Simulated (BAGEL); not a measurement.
# HF/6-31G(d) (density fitting with qzvpp-jkfit, spherical functions) run of SiP2H5F (SMILES F[SiH](P)P)

Aim: the vertical ionisation energy of SiP2H5F at HF/6-31G* (density fitting with qzvpp-jkfit, spherical functions), from 2 runs. 

The calculation is run with BAGEL 1.2.2.

## Step 1: The system as given

SiP2H5F has 9 atoms, charge 0, and is taken as a singlet. As SMILES, `F[SiH](P)P`. Geometry: relaxed at GFN2-xTB. This is one conformer, not always the lowest.

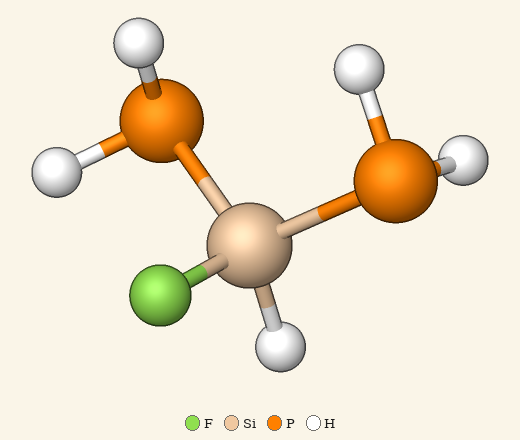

The structure, seen from a chosen angle (fluorine green, silicon light orange, phosphorus orange, hydrogen white).

## Step 2: A single-point energy at HF/6-31G(d) (density fitting with qzvpp-jkfit, spherical functions)

Contents of input.json:

```json
{ "bagel" : [

{
  "title" : "molecule",
  "basis" : "6-31gs.json",
  "df_basis" : "qzvpp-jkfit",
  "angstrom" : "true",
  "geometry" : [
    { "atom" : "F", "xyz" : [   -0.760290,    0.773220,   -1.722020 ] },
    { "atom" : "Si", "xyz" : [   -0.136480,   -0.299010,   -0.678160 ] },
    { "atom" : "P", "xyz" : [    1.800070,    0.487030,    0.180000 ] },
    { "atom" : "P", "xyz" : [   -1.805300,   -0.739370,    0.760640 ] },
    { "atom" : "H", "xyz" : [    0.139290,   -1.442590,   -1.540680 ] },
    { "atom" : "H", "xyz" : [    1.207560,    1.557580,    0.834590 ] },
    { "atom" : "H", "xyz" : [    2.085900,    1.253290,   -0.937600 ] },
    { "atom" : "H", "xyz" : [   -1.119530,   -1.769520,    1.381260 ] },
    { "atom" : "H", "xyz" : [   -1.411210,    0.179370,    1.721980 ] }
  ]
},
{
  "title" : "hf"
},
{
  "title" : "print",
  "file" : "orbitals.molden",
  "orbitals" : "true"
}

]}
```

The basis set 6-31G* is read from a file made from the Basis Set Exchange's data (not shown).

Command:

```
$ BAGEL_NUM_THREADS=1 BAGEL input.json > input.out
```

Standard output:

```text
* using 1 threads per process

  ===============================================================
  ===============================================================

  *** Geometry ***

  { "atom" : "F", "xyz" : [     -1.436740,      1.461174,     -3.254146 ] },
  { "atom" : "Si", "xyz" : [     -0.257910,     -0.565047,     -1.281537 ] },
  { "atom" : "P", "xyz" : [      3.401639,      0.920353,      0.340151 ] },
  { "atom" : "P", "xyz" : [     -3.411523,     -1.397207,      1.437401 ] },
  { "atom" : "H", "xyz" : [      0.263220,     -2.726100,     -2.911463 ] },
  { "atom" : "H", "xyz" : [      2.281958,      2.943400,      1.577147 ] },
  { "atom" : "H", "xyz" : [      3.941780,      2.368375,     -1.771807 ] },
  { "atom" : "H", "xyz" : [     -2.115605,     -3.343908,      2.610203 ] },
  { "atom" : "H", "xyz" : [     -2.666800,      0.338960,      3.254071 ] },

  Number of auxiliary basis functions:      551

  Since a DF basis is specified, we compute 2- and 3-index integrals:
    o Being stored without compression. Storage requirement is 0.027 GB

  Number of basis functions:       78
  Number of electrons      :       58

    * METHOD: MOLECULE                             0.33

  *** RHF ***

  === Nuclear Repulsion ===
   277.3062603611

      * DIIS with orbital gradients will be used.

  === RHF iteration (6-31gs.json) ===
      0      -1072.59938931          0.01630958           0.09
      1      -1072.70923338          0.01017939           0.09
      2      -1072.75698426          0.00146198           0.09
      3      -1072.75917079          0.00025951           0.08
      4      -1072.75926287          0.00008018           0.09
      5      -1072.75927237          0.00001672           0.09
      6      -1072.75927286          0.00000431           0.09
      7      -1072.75927289          0.00000129           0.09
      8      -1072.75927289          0.00000038           0.09
      9      -1072.75927289          0.00000010           0.08
     10      -1072.75927289          0.00000004           0.08
     11      -1072.75927289          0.00000002           0.08
     12      -1072.75927289          0.00000000           0.08
    * SCF iteration converged.

    * Permanent dipole moment:
           (   -0.337034,     0.155853,    -0.447413) a.u.

    * METHOD: HF                                   1.31

    * METHOD: PRINT                                0.02

  ===============================================================
```

Wall time 1.8 s (1 thread of Arm Neoverse V1, shared host); peak memory 0.13 GiB.

## Step 3: The doublet cation

Contents of input.json:

```json
{ "bagel": [

{
  "title": "molecule",
  "basis": "6-31gs.json",
  "df_basis": "qzvpp-jkfit",
  "angstrom": true,
  "geometry": [
    { "atom": "F", "xyz": [      -0.760290,       0.773220,      -1.722020 ] },
    { "atom": "Si", "xyz": [      -0.136480,      -0.299010,      -0.678160 ] },
    { "atom": "P", "xyz": [       1.800070,       0.487030,       0.180000 ] },
    { "atom": "P", "xyz": [      -1.805300,      -0.739370,       0.760640 ] },
    { "atom": "H", "xyz": [       0.139290,      -1.442590,      -1.540680 ] },
    { "atom": "H", "xyz": [       1.207560,       1.557580,       0.834590 ] },
    { "atom": "H", "xyz": [       2.085900,       1.253290,      -0.937600 ] },
    { "atom": "H", "xyz": [      -1.119530,      -1.769520,       1.381260 ] },
    { "atom": "H", "xyz": [      -1.411210,       0.179370,       1.721980 ] }
  ]
},

{
  "title": "uhf",
  "charge": 1,
  "nopen": 1
},

{
  "title": "print",
  "file": "orbitals.molden",
  "orbitals": true
}

]}
```

The basis set 6-31G* is read from a file made from the Basis Set Exchange's data (not shown).

Command:

```
$ BAGEL_NUM_THREADS=1 BAGEL input.json > input.out
```

Standard output:

```text
* using 1 threads per process

  ===============================================================
  ===============================================================

  *** Geometry ***

  { "atom" : "F", "xyz" : [     -1.436740,      1.461174,     -3.254146 ] },
  { "atom" : "Si", "xyz" : [     -0.257910,     -0.565047,     -1.281537 ] },
  { "atom" : "P", "xyz" : [      3.401639,      0.920353,      0.340151 ] },
  { "atom" : "P", "xyz" : [     -3.411523,     -1.397207,      1.437401 ] },
  { "atom" : "H", "xyz" : [      0.263220,     -2.726100,     -2.911463 ] },
  { "atom" : "H", "xyz" : [      2.281958,      2.943400,      1.577147 ] },
  { "atom" : "H", "xyz" : [      3.941780,      2.368375,     -1.771807 ] },
  { "atom" : "H", "xyz" : [     -2.115605,     -3.343908,      2.610203 ] },
  { "atom" : "H", "xyz" : [     -2.666800,      0.338960,      3.254071 ] },

  Number of auxiliary basis functions:      551

  Since a DF basis is specified, we compute 2- and 3-index integrals:
    o Being stored without compression. Storage requirement is 0.027 GB

  Number of basis functions:       78
  Number of electrons      :       58

    * METHOD: MOLECULE                             0.33

  *** Open-shell HF ***

  === Nuclear Repulsion ===
   277.3062603611

      * DIIS with orbital gradients will be used.

  === UHF iteration (6-31gs.json) ===
      0      -1072.23273830          0.03445418           0.18
      1      -1072.36112156          0.02276008           0.17
      2      -1072.40020120          0.01435064           0.17
      3      -1072.42491448          0.00098388           0.17
      4      -1072.42605498          0.00042210           0.17
      5      -1072.42639053          0.00032109           0.17
      6      -1072.42670391          0.00028988           0.17
      7      -1072.42705536          0.00026651           0.17
      8      -1072.42752240          0.00025414           0.17
      9      -1072.42778657          0.00023821           0.17
     10      -1072.42851385          0.00017042           0.17
     11      -1072.42880304          0.00009784           0.17
     12      -1072.42884867          0.00006654           0.18
     13      -1072.42885660          0.00008143           0.17
     14      -1072.42884675          0.00011039           0.17
     15      -1072.42886571          0.00001191           0.17
     16      -1072.42886603          0.00000461           0.18
     17      -1072.42886622          0.00000246           0.17
     18      -1072.42886632          0.00000108           0.17
     19      -1072.42886633          0.00000054           0.17
     20      -1072.42886633          0.00000025           0.17
     21      -1072.42886633          0.00000013           0.18
     22      -1072.42886633          0.00000009           0.17
     23      -1072.42886633          0.00000008           0.17
     24      -1072.42886633          0.00000005           0.17
     25      -1072.42886633          0.00000003           0.17
     26      -1072.42886633          0.00000002           0.18
     27      -1072.42886633          0.00000001           0.17
    * SCF iteration converged.

    * S^2 (UHF) is 0.7790

    * Permanent dipole moment:
           (    1.144271,     0.919127,    -1.587808) a.u.

    * METHOD: UHF                                  5.03

    * METHOD: PRINT                                0.02

  ===============================================================
```

Wall time 5.7 s (1 thread of Arm Neoverse V1, shared host); peak memory 0.13 GiB.

## Step 4: Summary of results

At HF/6-31G* (density fitting with qzvpp-jkfit, spherical functions):

| quantity | value |
| --- | --- |
| singlet SiP2H5F: total energy | -1072.75927 Eh |
| singlet SiP2H5F: dipole moment | 1.48 D |
| singlet SiP2H5F: HOMO energy | -9.97 eV |
| singlet SiP2H5F: LUMO energy | 3.13 eV |
| singlet SiP2H5F: HOMO–LUMO gap | 13.10 eV |
| doublet cation: total energy | -1072.42887 Eh |
| doublet cation: ⟨S²⟩ | 0.779 |
| vertical ionisation energy (to the doublet cation) | 8.991 eV |

**Reading.** Removing an electron at fixed nuclei costs 8.99 eV (207 kcal/mol). −ε(HOMO) before ionisation, 9.97 eV, is 0.97 eV above this ionisation energy.
